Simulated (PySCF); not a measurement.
# Atomic calculation, with input and output: Se

System: Se, configuration 1s2 2s2 2p6 3s2 3p6 3d10 4s2 4p3 5s1, multiplicity 3.
Method: unrestricted PBE, aug-cc-pVDZ-PP with ECP10, scalar-relativistic core potential (PySCF).

Key numbers:

- outcome: converged
- total energy (valence electrons, under a core potential): −372.872438 hartree
- ⟨S²⟩: 3.000
- SCF iterations: 5
- hardware: 1 CPU thread, shared host
- CPU time: 0.78 s (integrals apart)

Notes:

The driver held the occupations shell by shell, and empty p levels lie below the filled 5s. This is not the ground configuration of the species. ⟨S²⟩ is 3.00 where a pure state of this multiplicity has 2.00, so the determinant is spin-contaminated.

Input file:
```python
from pyscf import gto, scf, dft, mp, cc
mol = gto.M(atom="Se 0 0 0", charge=0, spin=2, symmetry="D2h",
            basis="aug-cc-pVDZ-PP",
            ecp="aug-cc-pVDZ-PP")
mf = dft.UKS(mol, xc="PBE")
mf.irrep_nelec = {'Ag': (4, 5), 'B1g': (1, 1), 'B2g': (1, 1), 'B3g': (1, 1), 'B1u': (2, 1), 'B2u': (2, 1), 'B3u': (2, 1)}
mf.kernel()
```

The script is an equivalent of what the driver set up; the driver started from orbitals of its own, so the log can be shorter than this script's would be, and it computed the properties (radii, ⟨L²⟩, response) afterwards. It held the occupations shell by shell, which the script's counts by irreducible representation don't always enforce.

Log (extracts):
```
damping factor = 0
level_shift factor = 0
DIIS = <class 'pyscf.scf.diis.CDIIS'>
diis_start_cycle = 1
diis_space = 10
diis_damp = 0
SCF conv_tol = 1e-09
SCF conv_tol_grad = None
number electrons alpha = 13  beta = 11
XC functionals = PBE
    J. P. Perdew, K. Burke, and M. Ernzerhof.,  Phys. Rev. Lett. 77, 3865 (1996)
    J. P. Perdew, K. Burke, and M. Ernzerhof.,  Phys. Rev. Lett. 78, 1396 (1997)
    J. P. Perdew, K. Burke, and M. Ernzerhof.,  Phys. Rev. Lett. 77, 3865 (1996)
    J. P. Perdew, K. Burke, and M. Ernzerhof.,  Phys. Rev. Lett. 78, 1396 (1997)
cycle= 1 E= -372.872003946567  delta_E= -0.00656  |g|= 0.0451  |ddm|= 0.369
cycle= 2 E= -372.872335135757  delta_E= -0.000331  |g|= 0.0197  |ddm|= 0.0826
cycle= 3 E= -372.872437244138  delta_E= -0.000102  |g|= 0.00136  |ddm|= 0.0436
cycle= 4 E= -372.872438386661  delta_E= -1.14e-06  |g|= 1.86e-05  |ddm|= 0.00726
cycle= 5 E= -372.872438387228  delta_E= -5.68e-10  |g|= 6e-07  |ddm|= 0.00038
converged SCF energy = -372.872438387228  <S^2> = 3.0002724  2S+1 = 3.6057024
```

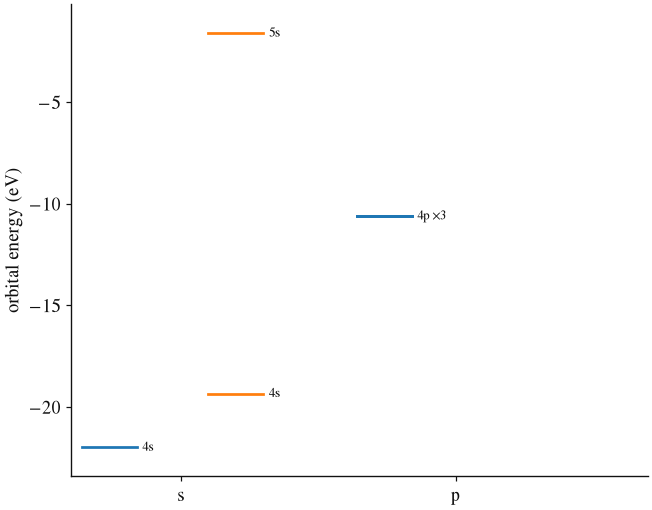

**Figure 1.** Orbital energies of the mean field, from the top down to −22.0 eV, by angular momentum, α spin at the left of each column and β at the right; ×n counts the orbitals under one label. Empty levels that the record names by l alone aren't drawn. The highest filled orbital is 5s β at −1.62 eV, the lowest empty one p β at −8.06 eV.
